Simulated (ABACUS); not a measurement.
# Band-structure run, with input and output: Ta$_{4}$NiO$_{11}$ (part 1 of 3)

The run: band-structure run of Ta$_{4}$NiO$_{11}$ (16 atoms in the cell). Method and program: Kohn-Sham DFT of a periodic cell, PBE, SPMS ONCV 1.0 PBE, spin-polarised (ABACUS 3.10.1).

The structure was built on a prototype by a generator; it need not be a known phase. It belongs to a series of runs on one base structure; here: bands on the converged density.

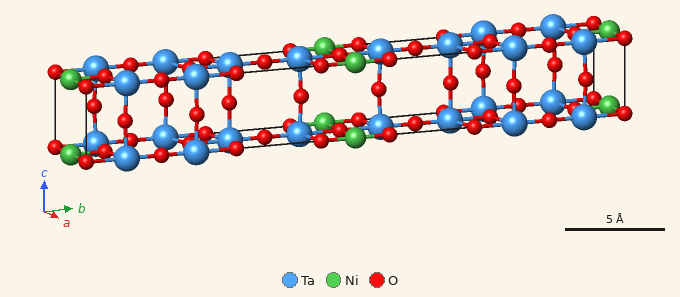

Fig. 1: The structure as given in the input (ball-and-stick view of the cell 2 times as large as that of the calculation, set on its symmetry axes, seen slightly off an axis). An atom can appear more than once, as a periodic image.

### The input
```
INPUT_PARAMETERS
suffix              Ta4NiO11
calculation         nscf
basis_type          lcao
pseudo_dir          ./
orbital_dir         ./
symmetry            -1
dft_functional      pbe
ecutwfc             100.0
pseudo_rcut         7
nspin               2
nbands              89
ks_solver           genelpa
smearing_method     fd
smearing_sigma      0.00367493
scf_thr             1e-07
scf_nmax            100
mixing_type         broyden
mixing_beta         0.4
init_chg            file
out_band            1
```

### File STRU
```
ATOMIC_SPECIES
Ta 180.9479 73_Ta_13_2.2_2.6_pbe_n_v1.0.upf
Ni 58.6934 28_Ni_18_1.7_2.2_pbe_n_v1.0.upf
O 15.9990 08_O_6_1.2_1.4_pbe_n_v1.0.upf

NUMERICAL_ORBITAL
Ta_confined-atom_7au_2s1p1d.orb
Ni_confined-atom_7au_2s1p1d.orb
O_confined-atom_6au_1s1p.orb

LATTICE_CONSTANT
1.8897261246

LATTICE_VECTORS
14.9580320000 0.0000000000 0.0000000000
-14.4470250039 3.8763629667 0.0000000000
0.0000000000 0.0000000000 3.8859000000

ATOMIC_POSITIONS
Direct

Ta
0.0
4
0.2043700000 0.7956300000 0.0000000000 1 1 1 mag 0
0.9245100000 0.0754900000 0.0000000000 1 1 1 mag 0
0.0754900000 0.9245100000 0.0000000000 1 1 1 mag 0
0.7956300000 0.2043700000 0.0000000000 1 1 1 mag 0

Ni
0.0
1
0.5000000000 0.5000000000 0.0000000000 1 1 1 mag 1

O
0.0
11
0.1398700000 0.8601300000 0.0000000000 1 1 1 mag 0
0.7210700000 0.2789300000 0.0000000000 1 1 1 mag 0
0.4364500000 0.5635500000 0.0000000000 1 1 1 mag 0
0.5635500000 0.4364500000 0.0000000000 1 1 1 mag 0
0.0000000000 0.0000000000 0.0000000000 1 1 1 mag 0
0.8601300000 0.1398700000 0.0000000000 1 1 1 mag 0
0.2789300000 0.7210700000 0.0000000000 1 1 1 mag 0
0.9279000000 0.0721000000 0.5000000000 1 1 1 mag 0
0.0721000000 0.9279000000 0.5000000000 1 1 1 mag 0
0.7943600000 0.2056400000 0.5000000000 1 1 1 mag 0
0.2056400000 0.7943600000 0.5000000000 1 1 1 mag 0
```

### File KPT
```
K_POINTS
14
Line
0.00000000 0.00000000 0.00000000 6 // G
0.25434455 0.25434455 0.00000000 6 // X
0.00000000 0.50000000 0.00000000 6 // S
0.00000000 0.50000000 0.50000000 6 // R
0.25434455 0.25434455 0.50000000 6 // A
0.00000000 0.00000000 0.50000000 6 // Z
0.00000000 0.00000000 0.00000000 6 // G
-0.50000000 0.50000000 0.00000000 6 // Y
-0.25434455 0.74565545 0.00000000 6 // X1
-0.25434455 0.74565545 0.50000000 6 // A1
-0.50000000 0.50000000 0.50000000 6 // T
-0.50000000 0.50000000 0.00000000 1 // Y
0.00000000 0.00000000 0.50000000 6 // Z
-0.50000000 0.50000000 0.50000000 1 // T
```

Machine: 8 threads of Intel Xeon (Granite Rapids), 32 GiB of memory available, shared host.

Launch command:
```bash
OMP_NUM_THREADS=1 mpirun -np 8 abacus > log
```

### Output
```
ABACUS v3.10.1

               Atomic-orbital Based Ab-initio Computation at UStc

 ------------------------------------------------------------------------------------

 READING GENERAL INFORMATION
                           global_out_dir = OUT.Ta4NiO11/
                           global_in_card = INPUT
                               pseudo_dir = ./
                              orbital_dir = ./
                                    DSIZE = 8
                                    GSIZE = 1

 READING UNITCELL INFORMATION
                                    ntype = 3
                  lattice constant (Bohr) = 1.88973
              lattice constant (Angstrom) = 1

 READING ATOM TYPE 1
                               atom label = Ta
                      L=0, number of zeta = 2
                      L=1, number of zeta = 1
                      L=2, number of zeta = 1
             number of atom for this type = 4
               magnetization of element 1 = 0

 READING ATOM TYPE 2
                               atom label = Ni
                      L=0, number of zeta = 2
                      L=1, number of zeta = 1
                      L=2, number of zeta = 1
             number of atom for this type = 1
               magnetization of element 2 = 1

 READING ATOM TYPE 3
                               atom label = O
                      L=0, number of zeta = 1
                      L=1, number of zeta = 1
             number of atom for this type = 11
               magnetization of element 3 = 0

                        TOTAL ATOM NUMBER = 16
DIRECT COORDINATES
    atom                   x                   y                   z     mag                  vx                  vy                  vz
taud_Ta1            0.2043700000        0.7956300000        0.0000000000  0.0000        0.0000000000        0.0000000000        0.0000000000
taud_Ta2            0.9245100000        0.0754900000        0.0000000000  0.0000        0.0000000000        0.0000000000        0.0000000000
taud_Ta3            0.0754900000        0.9245100000        0.0000000000  0.0000        0.0000000000        0.0000000000        0.0000000000
taud_Ta4            0.7956300000        0.2043700000        0.0000000000  0.0000        0.0000000000        0.0000000000        0.0000000000
taud_Ni1            0.5000000000        0.5000000000        0.0000000000  1.0000        0.0000000000        0.0000000000        0.0000000000
taud_O1            0.1398700000        0.8601300000        0.0000000000  0.0000        0.0000000000        0.0000000000        0.0000000000
taud_O2            0.7210700000        0.2789300000        0.0000000000  0.0000        0.0000000000        0.0000000000        0.0000000000
taud_O3            0.4364500000        0.5635500000        0.0000000000  0.0000        0.0000000000        0.0000000000        0.0000000000
taud_O4            0.5635500000        0.4364500000        0.0000000000  0.0000        0.0000000000        0.0000000000        0.0000000000
taud_O5            0.0000000000        0.0000000000        0.0000000000  0.0000        0.0000000000        0.0000000000        0.0000000000
taud_O6            0.8601300000        0.1398700000        0.0000000000  0.0000        0.0000000000        0.0000000000        0.0000000000
taud_O7            0.2789300000        0.7210700000        0.0000000000  0.0000        0.0000000000        0.0000000000        0.0000000000
taud_O8            0.9279000000        0.0721000000        0.5000000000  0.0000        0.0000000000        0.0000000000        0.0000000000
taud_O9            0.0721000000        0.9279000000        0.5000000000  0.0000        0.0000000000        0.0000000000        0.0000000000
taud_O10           0.7943600000        0.2056400000        0.5000000000  0.0000        0.0000000000        0.0000000000        0.0000000000
taud_O11           0.2056400000        0.7943600000        0.5000000000  0.0000        0.0000000000        0.0000000000        0.0000000000

                          Volume (Bohr^3) = 1520.5
                             Volume (A^3) = 225.315

 Lattice vectors: (Cartesian coordinate: in unit of a_0)
              +14.958                  +0                  +0
              -14.447            +3.87636                  +0
                   +0                  +0             +3.8859
 Reciprocal vectors: (Cartesian coordinate: in unit of 2 pi/a_0)
           +0.0668537           +0.249161                  -0
                   -0           +0.257974                  -0
                   +0                  -0           +0.257341
 The esolver type has been set to : ksdft_lcao

                PAO radial cut off (Bohr) = 7

 Read in pseudopotential file is 73_Ta_13_2.2_2.6_pbe_n_v1.0.upf
                     pseudopotential type = NC
          exchange-correlation functional = PBE
                 nonlocal core correction = 1
                        valence electrons = 13
                                     lmax = 3
                           number of zeta = 4
                     number of projectors = 8
                           L of projector = 0
                           L of projector = 0
                           L of projector = 1
                           L of projector = 1
                           L of projector = 2
                           L of projector = 2
                           L of projector = 3
                           L of projector = 3
                PAO radial cut off (Bohr) = 7

 Read in pseudopotential file is 28_Ni_18_1.7_2.2_pbe_n_v1.0.upf
                     pseudopotential type = NC
          exchange-correlation functional = PBE
                 nonlocal core correction = 1
                        valence electrons = 18
                                     lmax = 2
                           number of zeta = 4
                     number of projectors = 6
                           L of projector = 0
                           L of projector = 0
                           L of projector = 1
                           L of projector = 1
                           L of projector = 2
                           L of projector = 2
                PAO radial cut off (Bohr) = 7

 Read in pseudopotential file is 08_O_6_1.2_1.4_pbe_n_v1.0.upf
                     pseudopotential type = NC
          exchange-correlation functional = PBE
                 nonlocal core correction = 1
                        valence electrons = 6
                                     lmax = 2
                           number of zeta = 2
                     number of projectors = 5
                           L of projector = 0
                           L of projector = 0
                           L of projector = 1
                           L of projector = 1
                           L of projector = 2
     initial pseudo atomic orbital number = 94
 The readin total magnetization is 1

 SETUP THE ELECTRONS NUMBER
            electron number of element Ta = 13
      total electron number of element Ta = 52
            electron number of element Ni = 18
      total electron number of element Ni = 18
             electron number of element O = 6
       total electron number of element O = 66
            AUTOSET number of electrons:  = 136
                           occupied bands = 68
                                   NLOCAL = 94
                                   NBANDS = 89
                                   NBANDS = 89
                                   NLOCAL = 94

%%%%%%%%%%%%%%%%%%%%%%%%%%%%%%%%%%%%%%%%%%%%%%%%%%%%%%%%%%%%%%%%%%%%%%%%%%%%%%%%%%%%%%%%%%%%%%%%%%%%%%%%%%
 Warning: the number of valence electrons in pseudopotential > 5 for Ta: [Xe] 4f14 5d3 6s2
 Warning: the number of valence electrons in pseudopotential > 10 for Ni: [Ar] 3d8 4s2
 Pseudopotentials with additional electrons can yield (more) accurate outcomes, but may be less efficient.
 If you're confident that your chosen pseudopotential is appropriate, you can safely ignore this warning.
%%%%%%%%%%%%%%%%%%%%%%%%%%%%%%%%%%%%%%%%%%%%%%%%%%%%%%%%%%%%%%%%%%%%%%%%%%%%%%%%%%%%%%%%%%%%%%%%%%%%%%%%%%

 SETUP THE PLANE WAVE BASIS
 energy cutoff for charge/potential (unit:Ry) = 400
            fft grid for charge/potential = [ 180, 180, 48 ]
                        fft grid division = [ 5, 5, 3 ]
        big fft grid for charge/potential = [ 36, 36, 16 ]
                                     nbxx = 2592
                                     nrxx = 194400

 SETUP PLANE WAVES FOR CHARGE/POTENTIAL
                    number of plane waves = 205455
                         number of sticks = 6589

 PARALLEL PW FOR CHARGE/POTENTIAL
     PROC   COLUMNS(POT)             PW
        1            823          25683
        2            824          25682
        3            824          25682
        4            824          25682
        5            824          25682
        6            824          25682
        7            823          25681
        8            823          25681
 --------------- sum -------------------
        8           6589         205455
                            number of |g| = 11266
                                  max |g| = 36.1814
                                  min |g| = 0.0181884

----------- Double Check Mixing Parameters Begin ------------
mixing_type: broyden
mixing_beta: 0.4
mixing_gg0: 1
mixing_gg0_min: 0.1
mixing_beta_mag: 1.6
mixing_gg0_mag: 0
mixing_ndim: 8
----------- Double Check Mixing Parameters End ------------

 SETUP K-POINTS
                                    nspin = 2
                                   nkstot = 74
K-POINTS DIRECT COORDINATES
 KPOINTS    DIRECT_X    DIRECT_Y    DIRECT_Z  WEIGHT
       1  0.00000000  0.00000000  0.00000000  1.0000
       2  0.04239076  0.04239076  0.00000000  1.0000
       3  0.08478152  0.08478152  0.00000000  1.0000
       4  0.12717228  0.12717228  0.00000000  1.0000
       5  0.16956303  0.16956303  0.00000000  1.0000
       6  0.21195379  0.21195379  0.00000000  1.0000
       7  0.25434455  0.25434455  0.00000000  1.0000
       8  0.21195379  0.29528712  0.00000000  1.0000
       9  0.16956303  0.33622970  0.00000000  1.0000
      10  0.12717228  0.37717228  0.00000000  1.0000
      11  0.08478152  0.41811485  0.00000000  1.0000
      12  0.04239076  0.45905743  0.00000000  1.0000
      13  0.00000000  0.50000000  0.00000000  1.0000
      14  0.00000000  0.50000000  0.08333333  1.0000
      15  0.00000000  0.50000000  0.16666667  1.0000
      16  0.00000000  0.50000000  0.25000000  1.0000
      17  0.00000000  0.50000000  0.33333333  1.0000
      18  0.00000000  0.50000000  0.41666667  1.0000
      19  0.00000000  0.50000000  0.50000000  1.0000
      20  0.04239076  0.45905743  0.50000000  1.0000
      21  0.08478152  0.41811485  0.50000000  1.0000
      22  0.12717228  0.37717228  0.50000000  1.0000
      23  0.16956303  0.33622970  0.50000000  1.0000
      24  0.21195379  0.29528712  0.50000000  1.0000
      25  0.25434455  0.25434455  0.50000000  1.0000
      26  0.21195379  0.21195379  0.50000000  1.0000
      27  0.16956303  0.16956303  0.50000000  1.0000
      28  0.12717228  0.12717228  0.50000000  1.0000
      29  0.08478152  0.08478152  0.50000000  1.0000
      30  0.04239076  0.04239076  0.50000000  1.0000
[... 44 further k points ...]

           k-point number in this process = 74
       minimum distributed K point number = 74
                             nks(nspin=2) = 148
                          nkstot(nspin=2) = 148

[... K-POINTS CARTESIAN COORDINATES: 148 rows ...]

[... K-POINTS DIRECT COORDINATES: 148 rows ...]
```

Time and hardware: the ABACUS run behind this (16 atoms in its input, one SCF iteration) took 2.7 s of wall time on 8 MPI ranks of Intel Xeon 6975P-C (Granite Rapids). The machine was shared with other jobs, which can slow a run.
